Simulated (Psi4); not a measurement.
## Single-point calculation, with input and output: CH₆NSn

CH₆NSn, multiplicity 2, computed with BP86/def2-SVP, UKS, core potentials def2 (Psi4 1.11).

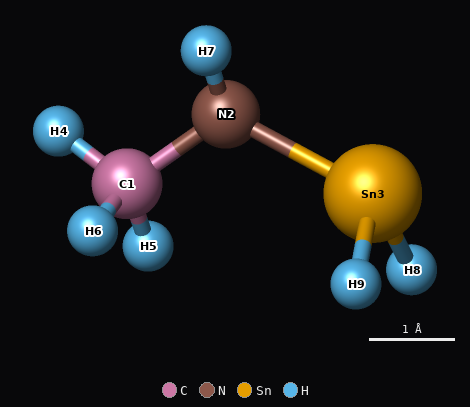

Figure 1. The structure (ball-and-stick view, seen at a tilt; atoms are numbered from 1 in the order of the input). Sticks mark near contacts. Bond lengths as drawn: C–H 1.09 to 1.10 Å, C–N 1.45 Å, H–N 1.01 Å, H–Sn 1.71 to 1.72 Å and N–Sn 2.03 Å.

Input file (run.py):
```python
import psi4

psi4.set_memory('1600 MB')
psi4.set_num_threads(1)
psi4.core.set_output_file('run.log', False)

molecule = psi4.geometry("""
0 2
C     -0.898400     0.758000    -0.879200
N     -0.343000    -0.532900    -0.516500
Sn     0.897300    -0.629400     1.085100
H     -1.664200     0.637600    -1.652700
H     -1.396800     1.201100    -0.011700
H     -0.168200     1.494600    -1.247500
H      0.037300    -1.004000    -1.326200
H     -0.052600    -0.195500     2.433700
H      2.220200     0.458400     0.948000
symmetry c1
""")

psi4.set_options(dict(reference='uks'))

e = psi4.energy('bp86/def2-SVP', molecule=molecule)
print(f'total energy {e:.8f} hartree = {e * 27.211386:.5f} eV')
```

Machine: 1 thread of Intel Xeon @ 2.50GHz (Skylake/Cascade Lake), 176 GiB of memory available, shared host.

Launch command:
```bash
python run.py
```

What the program printed:
```
=> Loading Basis Set <=

    Name: DEF2-SVP
    Role: ORBITAL
    Keyword: BASIS

    !!!  WARNING: ECP capability is in beta. Please check occupations closely.  !!!

         ---------------------------------------------------------
                                   SCF
                              UKS Reference
                        1 Threads,   1525 MiB Core
         ---------------------------------------------------------

  ==> Geometry <==

    Molecular point group: c1
    Full point group: C1

    Geometry (in Angstrom), charge = 0, multiplicity = 2:

       Center              X                  Y                   Z               Mass
    ------------   -----------------  -----------------  -----------------  -----------------
         C           -1.497088669830     1.226701260586    -1.612718639168    12.000000000000
         N           -0.941688669830    -0.064198739414    -1.250018639168    14.003074004430
         SN           0.298611330170    -0.160698739414     0.351581360832   119.902201630000
         H           -2.262888669830     1.106301260586    -2.386218639168     1.007825032230
         H           -1.995488669830     1.669801260586    -0.745218639168     1.007825032230
         H           -0.766888669830     1.963301260586    -1.981018639168     1.007825032230
         H           -0.561388669830    -0.535298739414    -2.059718639168     1.007825032230
         H           -0.651288669830     0.273201260586     1.700181360832     1.007825032230
         H            1.621511330170     0.927101260586     0.214481360832     1.007825032230

  Running in c1 symmetry.

  Rotational constants: A =      0.89151  B =      0.10160  C =      0.09742 [cm^-1]
  Rotational constants: A =  26726.66989  B =   3045.87400  C =   2920.56284 [MHz]
  Nuclear repulsion =  133.195728589624537

  Charge       = 0
  Multiplicity = 2
  Electrons    = 41
  Nalpha       = 21
  Nbeta        = 20

  ==> Algorithm <==

  SCF Algorithm Type is DF.
  DIIS enabled.
  MOM disabled.
  Fractional occupation disabled.
  Guess Type is SAD.
  Energy threshold   = 1.00e-06
  Density threshold  = 1.00e-06
  Integral threshold = 1.00e-12

  ==> Primary Basis <==

  Basis Set: DEF2-SVP
    Blend: DEF2-SVP
    Number of shells: 40
    Number of basis functions: 84
    Number of Cartesian functions: 88
    Spherical Harmonics?: true
    Max angular momentum: 2

  Core potential: DEF2-SVP
    Number of shells: 4
    Number of ECP primitives: 18
    Number of ECP core electrons: 28
    Max angular momentum: 3

  ==> DFT Potential <==

   => LibXC <=

    Version 7.1.2

   => Composite Functional: BP86 <=

    BP86 GGA Exchange-Correlation Functional

    Deriv               =              1
    GGA                 =           TRUE
    Meta                =          FALSE

    Exchange Hybrid     =          FALSE
    MP2 Hybrid          =          FALSE

   => Exchange Functionals <=

    1.0000     XC_GGA_X_B88

   => Correlation Functionals <=

    1.0000     XC_GGA_C_P86

   => LibXC Density Thresholds  <==

    XC_GGA_C_P86:  1.00E-15
    XC_GGA_X_B88:  1.00E-15

   => Molecular Quadrature <=

    Radial Scheme          =       TREUTLER
    Pruning Scheme         =           NONE
    Nuclear Scheme         =       TREUTLER

    Blocking Scheme        =         OCTREE
    BS radius alpha        =              1
    Pruning alpha          =              1
    Radial Points          =             75
    Spherical Points       =            302
    Total Points           =         194428
    Total Blocks           =           1505
    Max Points             =            256
    Max Functions          =             84
    Weights Tolerance      =       1.00E-15

   => Loading Basis Set <=

    Name: (DEF2-SVP AUX)
    Role: JKFIT
    Keyword: DF_BASIS_SCF

  ==> Integral Setup <==

  DFHelper Memory: AOs need 0.028 GiB; user supplied 0.726 GiB.
  SCF_SUBTYPE=INCORE selected. In-core MEM_DF algorithm will be used.
  Using in-core AOs.

  ==> MemDFJK: Density-Fitted J/K Matrices <==

    J tasked:                   Yes
    K tasked:                    No
    wK tasked:                   No
    Memory [MiB]:               743
    Algorithm:                 Core
    Schwarz Cutoff:           1E-12
    Mask sparsity (%):       0.6803
    Fitting Condition:        1E-10

   => Auxiliary Basis Set <=

  Basis Set: (DEF2-SVP AUX)
    Blend: DEF2-UNIVERSAL-JKFIT
    Number of shells: 132
    Number of basis functions: 478
    Number of Cartesian functions: 611
    Spherical Harmonics?: true
    Max angular momentum: 5

  Cached 100.0% of DFT collocation blocks in 0.392 [GiB].

  Minimum eigenvalue in the overlap matrix is 7.9321021367E-03.
  Reciprocal condition number of the overlap matrix is 1.4255851755E-03.
    Using symmetric orthogonalization.

  ==> Pre-Iterations <==

  SCF Guess: Superposition of Atomic Densities via on-the-fly atomic UHF (no occupation information).

   -------------------------
    Irrep   Nso     Nmo
   -------------------------
     A         84      84
   -------------------------
    Total      84      84
   -------------------------

  ==> Iterations <==

                           Total Energy        Delta E     RMS |[F,P]|

   @DF-UKS iter SAD:  -309.35356617602008   -3.09354e+02   0.00000e+00
   @DF-UKS iter   1:  -310.29541256975256   -9.41846e-01   1.09948e-02 ADIIS/DIIS
   @DF-UKS iter   2:  -307.64855657874438    2.64686e+00   2.40270e-02 ADIIS/DIIS
   @DF-UKS iter   3:  -310.66922718881028   -3.02067e+00   4.00098e-03 ADIIS/DIIS
   @DF-UKS iter   4:  -310.72454368238141   -5.53165e-02   2.29915e-03 ADIIS/DIIS
   @DF-UKS iter   5:  -310.74006870815623   -1.55250e-02   6.85046e-04 ADIIS/DIIS
   @DF-UKS iter   6:  -310.74187650815014   -1.80780e-03   1.23365e-04 ADIIS/DIIS
   @DF-UKS iter   7:  -310.74193137210239   -5.48640e-05   2.85670e-05 DIIS
   @DF-UKS iter   8:  -310.74193496255634   -3.59045e-06   6.77800e-06 DIIS
   @DF-UKS iter   9:  -310.74193522794923   -2.65393e-07   1.59103e-06 DIIS
   @DF-UKS iter  10:  -310.74193524413494   -1.61857e-08   5.73176e-07 DIIS
  Energy and wave function converged.

  ==> Post-Iterations <==

   Electrons on quadrature grid:
      Nalpha   =   21.0000096000 ; deviation = 9.600e-06
      Nbeta    =   20.0000048760 ; deviation = 4.876e-06
      Ntotal   =   41.0000144760 ; deviation = 1.448e-05

   @Spin Contamination Metric:   1.112093313E-03
   @S^2 Expected:                7.500000000E-01
   @S^2 Observed:                7.511120933E-01
   @S   Expected:                5.000000000E-01
   @S   Observed:                5.000000000E-01

    Orbital Energies [Eh]
    ---------------------

    Alpha Occupied:

       1A    -13.992512     2A     -9.933222     3A     -4.894101
       4A     -3.276906     5A     -3.272865     6A     -3.271781
       7A     -0.943460     8A     -0.939426     9A     -0.938985
      10A     -0.935404    11A     -0.934376    12A     -0.773211
      13A     -0.584617    14A     -0.468293    15A     -0.412986
      16A     -0.374226    17A     -0.359718    18A     -0.299016
      19A     -0.287262    20A     -0.187372    21A     -0.183662

    Alpha Virtual:

      22A     -0.020503    23A      0.009681    24A      0.029567
      25A      0.061710    26A      0.086968    27A      0.115623
      28A      0.123885    29A      0.151776    30A      0.180439
      31A      0.191584    32A      0.217985    33A      0.263642
      34A      0.284034    35A      0.308790    36A      0.360524
      37A      0.402364    38A      0.432622    39A      0.452592
      40A      0.470636    41A      0.538393    42A      0.584504
      43A      0.618751    44A      0.624103    45A      0.648772
      46A      0.674858    47A      0.704859    48A      0.779572
      49A      0.806340    50A      0.856298    51A      0.911651
      52A      1.056114    53A      1.156742    54A      1.268649
      55A      1.359298    56A      1.431527    57A      1.462416
      58A      1.474924    59A      1.518643    60A      1.566963
      61A      1.594606    62A      1.698811    63A      1.721606
      64A      1.739056    65A      1.749243    66A      1.821437
      67A      1.844478    68A      1.870902    69A      2.024883
      70A      2.142803    71A      2.208587    72A      2.269401
      73A      2.462454    74A      2.504381    75A      2.564170
      76A      2.584579    77A      2.833024    78A      2.883415
      79A      2.927830    80A      3.217807    81A     14.490939
      82A     14.792165    83A     15.241565    84A     51.965748

    Beta Occupied:

       1A    -13.991666     2A     -9.932758     3A     -4.892632
       4A     -3.273819     5A     -3.272032     6A     -3.270998
       7A     -0.940469     8A     -0.935969     9A     -0.934069
      10A     -0.932279    11A     -0.931728    12A     -0.771594
      13A     -0.583275    14A     -0.458603    15A     -0.409572
      16A     -0.372578    17A     -0.357070    18A     -0.291921
      19A     -0.280346    20A     -0.184997

    Beta Virtual:

      21A     -0.142741    22A     -0.009696    23A      0.021834
      24A      0.047319    25A      0.065115    26A      0.087978
      27A      0.117932    28A      0.125904    29A      0.160804
      30A      0.193813    31A      0.198283    32A      0.233860
      33A      0.271636    34A      0.303833    35A      0.325448
      36A      0.387361    37A      0.412945    38A      0.435390
      39A      0.458582    40A      0.481841    41A      0.544986
      42A      0.588330    43A      0.619240    44A      0.625322
      45A      0.651071    46A      0.679627    47A      0.718198
      48A      0.787776    49A      0.807920    50A      0.858940
      51A      0.915393    52A      1.057984    53A      1.158226
      54A      1.271029    55A      1.370525    56A      1.438612
      57A      1.466871    58A      1.478935    59A      1.525923
      60A      1.577008    61A      1.600149    62A      1.701920
      63A      1.726184    64A      1.740430    65A      1.754133
      66A      1.823463    67A      1.851388    68A      1.877113
      69A      2.025576    70A      2.143715    71A      2.209894
      72A      2.270700    73A      2.463535    74A      2.505509
      75A      2.565728    76A      2.585989    77A      2.834620
      78A      2.884877    79A      2.929145    80A      3.219381
      81A     14.500017    82A     14.794776    83A     15.244684
      84A     51.967558

    Final Occupation by Irrep:
              A
    DOCC [    20 ]
    SOCC [     1 ]
    NA   [    21 ]
    NB   [    20 ]

  @DF-UKS Final Energy:  -310.74193524413494

   => Energetics <=

    Nuclear Repulsion Energy =            133.1957285896245367
    One-Electron Energy =                -770.4628940935513128
    Two-Electron Energy =                 359.2462823687480977
    DFT Exchange-Correlation Energy =     -32.7210521089562789
    Empirical Dispersion Energy =           0.0000000000000000
    VV10 Nonlocal Energy =                  0.0000000000000000
    Total Energy =                       -310.7419352441349361

  UHF NO Occupations:
  HONO-2 :   19  A 1.9998185
  HONO-1 :   20  A 1.9997692
  HONO-0 :   21  A 1.0000000
  LUNO+0 :   22  A 0.0002308
  LUNO+1 :   23  A 0.0001815
  LUNO+2 :   24  A 0.0000689
  LUNO+3 :   25  A 0.0000563

Computation Completed

Properties will be evaluated at   0.000000,   0.000000,   0.000000 [a0]

Properties computed using the SCF density matrix

 Multipole Moments:

 ------------------------------------------------------------------------------------
     Multipole            Electronic (a.u.)      Nuclear  (a.u.)        Total (a.u.)
 ------------------------------------------------------------------------------------

 L = 1.  Multiply by 2.5417464519 to convert [e a0] to [Debye]
 Dipole X            :         25.8870520          -25.7405935            0.1464585
 Dipole Y            :        -16.5189247           16.5915151            0.0725904
 Dipole Z            :         29.8305480          -30.1395523           -0.3090043
 Magnitude           :                                                    0.3495757

 ------------------------------------------------------------------------------------

	total time  =          9 seconds =       0.15 minutes
```

Standard output:
```
total energy -310.74193524 hartree = -8455.71875 eV
```

Key numbers:

- outcome: converged
- total energy: −310.741935 hartree
- basis functions: 84
- ⟨S²⟩: 0.751
- dipole moment: 0.89 D
- wall time: 12 s
- peak memory: 0.65 GiB
